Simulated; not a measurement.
# Nb₂N: single-point calculation

The run: single-point calculation of Nb₂N (slab, 6 atoms in the cell). Method and program: DFT PBE+D3(BJ), scalar-relativistic, plane waves, PAW, PAW set soft_1, no spin polarisation.

Figures and captions count atoms from 1; the log counts them from 0 in places.

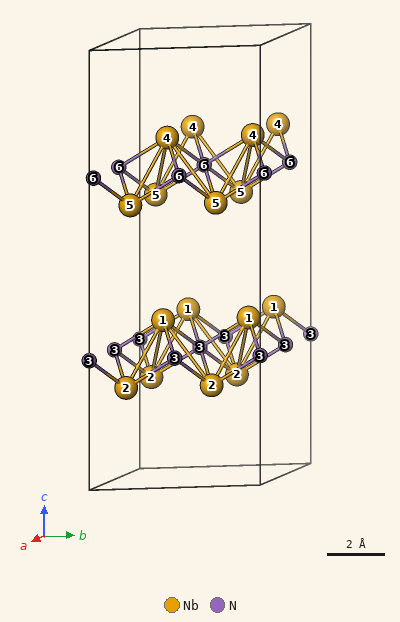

The structure (ball-and-stick view of the 2 × 2 repeat of the cell, with the vacuum cut short, seen slightly off an axis; atoms are numbered from 1 in the order of the input).

The input:
```yaml
crystal:
  lattice:
    - [3.1149508386, 0.0, 0.0]
    - [-1.5574754193, 2.6976265578, 0.0]
    - [0.0, 0.0, 22.0289402058]
  atoms:
    - { symbol: Nb, position: [0.3333333333, 0.6666666667, 0.3070719717] }
    - { symbol: Nb, position: [0.6666666667, 0.3333333333, 0.2042767359] }
    - { symbol: "N", position: [0.0, 0.0, 0.2556743538] }
    - { symbol: Nb, position: [0.1666666667, 1.6666666667, 0.6005254943] }
    - { symbol: Nb, position: [0.5, 1.3333333333, 0.4977302585] }
    - { symbol: "N", position: [-0.1666666667, 1.0, 0.5491278764] }
basis:
  ecutwfc: 420
kpoints:
  mp_grid: { grid: [12, 12, 1] }
hamiltonian:
  xc: pbe
  pseudopotentials: { kind: paw, paw: { folder: soft_1 } }
  dispersion: d3bj
scf:
  occupations: { method: gaussian, width: 0.1 }
output:
  forces: true
  eigenvalues: true
efield:
  axis: 3
  dipole_correction: true
  ramp_width: 0.04
```

Launch command:
```bash
dft run input.yaml --threads 1 --pin off --max-ram 3072MiB --backend cpu --events-out ev --progress --plain --runs-dir out
```

The program's output:
```
Engine: dft, aarch64-unknown-linux-gnu
Pseudopotentials: kind: paw
Pseudopotential: Nb, paw, valence charge 13, recommended cutoff 420 eV (normal), [file]
Pseudopotential: N, paw, valence charge 5, recommended cutoff 420 eV (normal), [file]
Functional definition: PBE
  parameter kappa = 0.804
  parameter beta = 0.06672455060314922
  exchange = pbe_x(kappa = kappa, mu = beta*pi^2/3)
  correlation = pbe_c(beta = beta)
Crystal: 6 atoms, lattice volume = 185.109 Å³
Basis set: ecut = 420 eV, 3577 PW (Γ), exchange–correlation on 48×48×300 points (8 copies of the dense FFT grid, shifted against one another)
Bands: 38, of which v1, the nominal top of the filled ones, is band 31 counted from 1 (30 counted from 0)
Symmetry: 1 space group operations
k-points: 74 of 144 (time reversal used)
Non-local potential: Nb, projectors of the file, l = 0: 3, l = 1: 2, l = 2: 2, l = 3: 1
Non-local potential: N, projectors of the file, l = 0: 2, l = 1: 2, l = 2: 1
PAW form: soft (Blöchl's): semilocal exchange-correlation on the pseudo side does not see the compensation charge
PAW one-centre angular grid: Nb, 590 points (default); XC on 64 Gauss nodes
PAW one-centre angular grid: N, 110 points (default); XC on 64 Gauss nodes
Initial density: superposition of atomic densities (neutral atoms: chi_scale 0, normalization atom)
Initial wavefunctions: pseudopotential atomic-orbital guess
Functional: x = pbe(κ = 0.804, μ = 0.2195149727645171), c = pbe(β = 0.06672455060314922)
SCF iter   1: F=—  HF=-18988.212114 eV  |F-HF|=—  |Δ(HF+E_count)|=         —  Δρ=1.10e-1  dr2=3.90e1  ethr=3.10e-3  p=0.000 e·Å  D=9.45e-8 V/Å  ΔV_dip=-0.00 eV  dr2_dipole=4.77e-8  V_vac-E_F(+/−)=5.75/5.75 eV  ⟨swp⟩=7.6  Hψ=14069  notcnv=0
efield: sawtooth ramp at fractional position 0.8824 (placed from the atoms, in the widest stretch of the axis that holds none; the zero of the levels goes with the place), width 0.0400; the density the first Hamiltonian is built on has a dipole p = 0.000 e·Å; the dipole correction subtracts the counter field D = 9.45e-8 V/Å, which shifts the + side's vacuum level by -0.00 eV against the − side's; the planar-averaged density in the ramp window peaks in size at 2.2e-6 e/Å³
preconditioner: auto → LDOS  [metal: Δε(μ)=0.000 eV  Ē_g=6.581 eV  σ=0.100 eV  W_gap=0.00  n_scr=14 (ndim 8)  ℏωp=13.9 eV  f_vac=0.417  D(μ)=5.85/eV (n_scr^D=34)  β→1.0]
SCF iter   2: F=—  HF=-18979.574978 eV  |F-HF|=—  |Δ(HF+E_count)|=    8.64e0  Δρ=3.39e-2  dr2=3.37e0  ethr=3.10e-3  p=0.000 e·Å  D=1.15e-4 V/Å  ΔV_dip=-0.00 eV  dr2_dipole=4.07e-3  V_vac-E_F(+/−)=5.05/5.06 eV  ⟨swp⟩=4.3  Hψ=7854  notcnv=0  defer=87
SCF iter   3: F=—  HF=-18979.585266 eV  |F-HF|=—  |Δ(HF+E_count)|=   1.03e-2  Δρ=1.71e-2  dr2=8.19e-1  ethr=3.10e-3  p=0.001 e·Å  D=5.46e-4 V/Å  ΔV_dip=-0.01 eV  dr2_dipole=3.07e-5  V_vac-E_F(+/−)=4.61/4.62 eV  ⟨swp⟩=3.3  Hψ=5655  notcnv=0  defer=86
SCF iter   4: F=—  HF=-18979.392292 eV  |F-HF|=—  |Δ(HF+E_count)|=   1.93e-1  Δρ=3.28e-3  dr2=3.59e-2  ethr=1.32e-3  p=-0.000 e·Å  D=-1.21e-5 V/Å  ΔV_dip=0.00 eV  dr2_dipole=2.53e-6  V_vac-E_F(+/−)=4.60/4.60 eV  ⟨swp⟩=3.4  Hψ=6942  notcnv=0  defer=97
SCF iter   5: F=—  HF=-18979.391013 eV  |F-HF|=—  |Δ(HF+E_count)|=   1.28e-3  Δρ=8.61e-4  dr2=1.13e-3  ethr=5.80e-5  p=0.000 e·Å  D=3.09e-5 V/Å  ΔV_dip=-0.00 eV  dr2_dipole=1.40e-6  V_vac-E_F(+/−)=4.62/4.62 eV  ⟨swp⟩=2.0  Hψ=3972  notcnv=0  defer=97
SCF iter   6: F=—  HF=-18979.391986 eV  |F-HF|=—  |Δ(HF+E_count)|=   9.73e-4  Δρ=1.94e-4  dr2=6.21e-5  ethr=1.82e-6  p=0.000 e·Å  D=1.57e-5 V/Å  ΔV_dip=-0.00 eV  dr2_dipole=6.54e-7  V_vac-E_F(+/−)=4.60/4.60 eV  ⟨swp⟩=2.8  Hψ=5418  notcnv=0  defer=97
SCF iter   7: F=—  HF=-18979.391907 eV  |F-HF|=—  |Δ(HF+E_count)|=   7.91e-5  Δρ=7.32e-5  dr2=2.45e-5  ethr=1.00e-7  p=-0.000 e·Å  D=-3.46e-6 V/Å  ΔV_dip=0.00 eV  dr2_dipole=4.43e-8  V_vac-E_F(+/−)=4.59/4.59 eV  ⟨swp⟩=2.6  Hψ=5152  notcnv=0  defer=97
SCF iter   8: F=—  HF=-18979.391904 eV  |F-HF|=—  |Δ(HF+E_count)|=   2.58e-6  Δρ=1.77e-5  dr2=5.44e-7  ethr=3.96e-8  p=-0.000 e·Å  D=-4.57e-6 V/Å  ΔV_dip=0.00 eV  dr2_dipole=5.03e-10  V_vac-E_F(+/−)=4.59/4.59 eV  ⟨swp⟩=2.6  Hψ=4851  notcnv=0  defer=97
SCF iter   9: F=—  HF=-18979.391905 eV  |F-HF|=—  |Δ(HF+E_count)|=   3.08e-7  Δρ=5.06e-6  dr2=1.07e-7  ethr=1.61e-10  p=-0.000 e·Å  D=-1.17e-6 V/Å  ΔV_dip=0.00 eV  dr2_dipole=4.10e-11  V_vac-E_F(+/−)=4.59/4.59 eV  ⟨swp⟩=15.8  Hψ=17512  notcnv=0
SCF iter  10: F=-18979.391905 eV  HF=-18979.391905 eV  |F-HF|=7.75e-10  |Δ(HF+E_count)|=   3.79e-9  Δρ=1.99e-6  dr2=7.42e-9  ethr=1.61e-10  p=-0.000 e·Å  D=-9.17e-7 V/Å  ΔV_dip=0.00 eV  dr2_dipole=1.63e-11  V_vac-E_F(+/−)=4.59/4.59 eV  ⟨swp⟩=5.4  Hψ=10458  notcnv=0
SCF 1 converged in 10 iterations: F = -18979.391905 eV  dr2 = 7.42e-9
  greatest PAW one-centre occupation: 0.998 electrons in one spin orbital (limit 2), on the Nb atom at site 1 (counted from 0), in its partial waves of l = 0
```

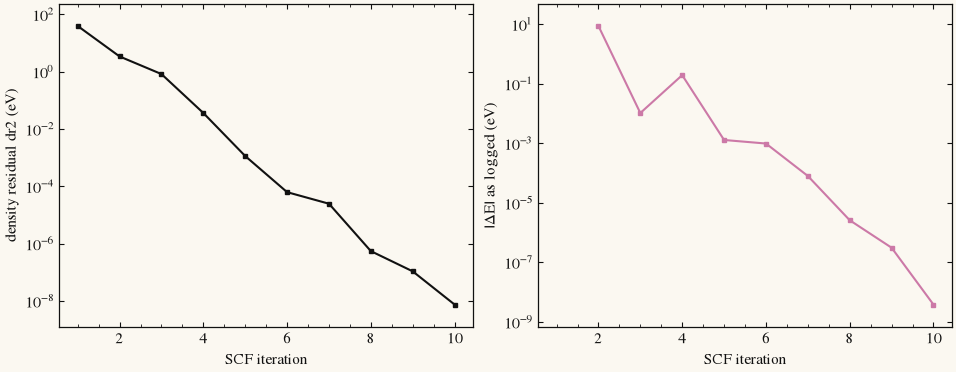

Convergence of the self-consistent field: density residual dr2 and size of the energy change against the SCF iteration. The residual falls at every step.

```
SCF converged after 10 iterations
Free energy (F): -18979.391905 eV
Harris-Foulkes:  -18979.391905 eV  (|F-HF|=7.75e-10)
Internal energy: -18979.371577 eV  (E = F + TS)
E sigma→0 (E₀):  -18979.381741 eV
Entropy (-TS):   -0.020327 eV (-3.388 meV/atom)
Fermi energy:    5.758423 eV
Dipole field:    D = 0.000005 V/Å  (p = 0.000005 e·Å, saw-weighted, corrected)
Work function:   Φ+ = 4.5856 eV   Φ− = 4.5858 eV
Levels:          The Fermi level and band energies are counted from a zero that moves with the ramp; work functions are not
--- Per-component energies (eV) ---
  E_band       = -1010.929933
  E_kinetic    = 1747.884283
  E_local      = -37889.915465  (includes V_loc(G=0)·N_el)
  E_nonlocal   = 447.737481
  E_hartree    = 18071.228894
  E_xc         = -779.053594
  E_vxc        = -949.805972  (∫ρ·V_xc dr)
  E_paw        = -12583.788466  (= ΣΔE_a)
  E_vpaw       = -509.289528  (= ΣTr[D̂ρ^β])
  E_aug_tail   = 0.001896  (compensation charges beyond the density's cutoff)
  E_efield     = 0.000000  (sawtooth field / dipole correction)
  E_vefield    = 0.000000  (∫n·V_field dr)
  E_ewald      = 12008.745910
  E_disp       = -2.212516  (pairwise vdW)
  E_smearing   = -0.020327  (= −TS)
  E_closure    = -0.000000  (closes the sum)
  Σ components = -18979.391905   (vs F -18979.391905, Δ=0.00e0)
--- Forces (eV/Å), atoms counted from 1 ---
  atom   1  Nb    -0.02838519     0.01793159     0.95774894
  atom   2  Nb     0.00809037    -0.00299252    -0.12510716
  atom   3  N     -0.03682116     0.00036316     0.10402099
  atom   4  Nb    -0.00809043     0.00299253     0.12510305
  atom   5  Nb     0.02838546    -0.01793151    -0.95774504
  atom   6  N      0.03682105    -0.00036316    -0.10401517
  max |Σ_I F_I| component: 5.60e-6 eV/Å
--- Band table (eV; the first three rows and the last of 74) ---
  k-point 0: bands = ["-49.8565", "-49.8564", "-49.6965", "-49.6964", "-26.5064", "-26.5040", "-25.5946", "-25.5916", "-25.5783", "-25.5783", "-25.5775", "-25.5774", "-25.4592", "-25.4592", "-25.4585", "-25.4584", "-10.7365", "-10.7335", "-2.0297", "-2.0164", "-0.7501", "-0.7494", "-0.7493", "-0.7491", "3.3701", "4.2608", "4.5691", "4.8087", "4.8105", "4.8124", "4.8160", "5.0605", "5.0646", "6.7128", "6.7169", "6.7260", "6.7304", "6.7833"]
  k-point 1: bands = ["-49.8484", "-49.8483", "-49.6932", "-49.6931", "-26.4940", "-26.4918", "-25.6717", "-25.6703", "-25.5982", "-25.5982", "-25.5593", "-25.5579", "-25.4966", "-25.4964", "-25.4611", "-25.4611", "-10.7045", "-10.7019", "-1.8772", "-1.8649", "-0.8708", "-0.8636", "-0.7153", "-0.7148", "3.5050", "4.3214", "4.3433", "4.5119", "4.7264", "4.9374", "4.9413", "5.1179", "5.1285", "6.0051", "6.3009", "6.6559", "6.6666", "7.0690"]
  k-point 2: bands = ["-49.8260", "-49.8259", "-49.6848", "-49.6847", "-26.4631", "-26.4613", "-25.8256", "-25.8247", "-25.6482", "-25.6481", "-25.6085", "-25.6080", "-25.5511", "-25.5494", "-25.4712", "-25.4711", "-10.6299", "-10.6283", "-1.5183", "-1.5059", "-1.0758", "-1.0601", "-0.6354", "-0.6350", "3.5487", "3.7059", "3.9249", "4.6003", "4.6773", "4.9384", "5.2457", "5.2847", "5.2905", "5.9407", "6.3248", "6.7343", "6.7445", "7.2785"]
  k-point 73: bands = ["-49.7179", "-49.7179", "-49.6653", "-49.6653", "-26.5079", "-26.5074", "-26.3369", "-26.3359", "-25.8241", "-25.8235", "-25.8228", "-25.8225", "-25.6521", "-25.6510", "-25.5378", "-25.5377", "-10.5115", "-10.5110", "-1.6951", "-1.6849", "-0.5147", "-0.5126", "-0.2717", "-0.2693", "2.1346", "2.1387", "5.2988", "5.3527", "5.5558", "5.6302", "6.8960", "6.9997", "7.4589", "7.5092", "7.5733", "7.5980", "7.7149", "7.7329"]
```

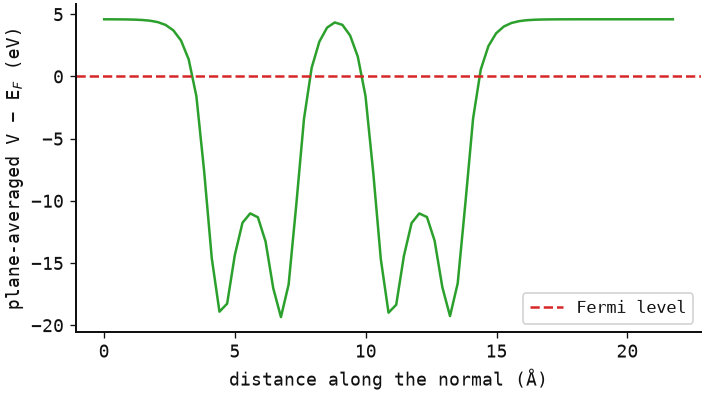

Plane average of the electrostatic potential energy of an electron across the cell, from the Fermi level. The vacuum level lies 4.59 eV above the Fermi level.

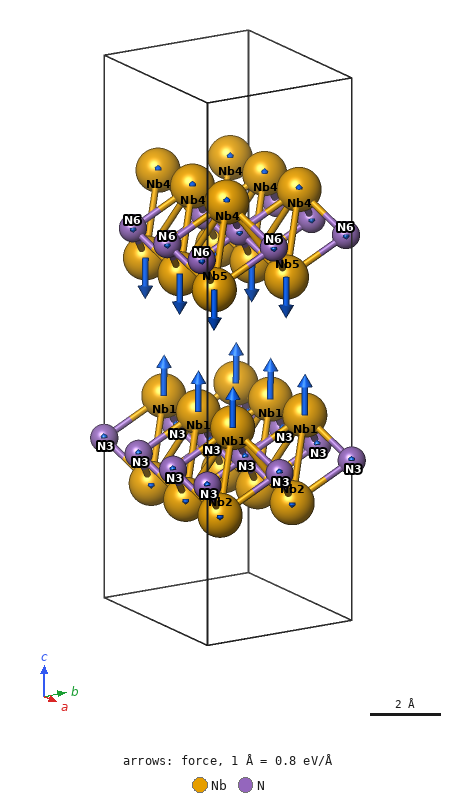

Forces on the atoms as blue arrows (ball-and-stick view of the 3 × 2 repeat of the cell, with the vacuum cut short, seen slightly off an axis; atoms are numbered from 1 in the order of the input). The largest act on Nb1, Nb5 (0.96 eV/Å). The geometry is not a stationary point of this energy.

Summary:

| quantity | value |
| --- | --- |
| outcome | converged |
| electrons treated | 62 |
| free energy | −18979.3919 eV |
| work function, top face | 4.59 eV |
| work function, bottom face | 4.59 eV |
| Fermi energy | 5.758 eV |
| gap on the k-point mesh | none (metallic) |
| work function (upper face) | 4.59 eV |
| largest force (length of the vector) | 0.958 eV/Å |
| hardware | 1 thread of Arm Neoverse V1, 24 GiB of memory available, shared host |
| wall time | 55 s |
| peak memory | 0.6 GiB |
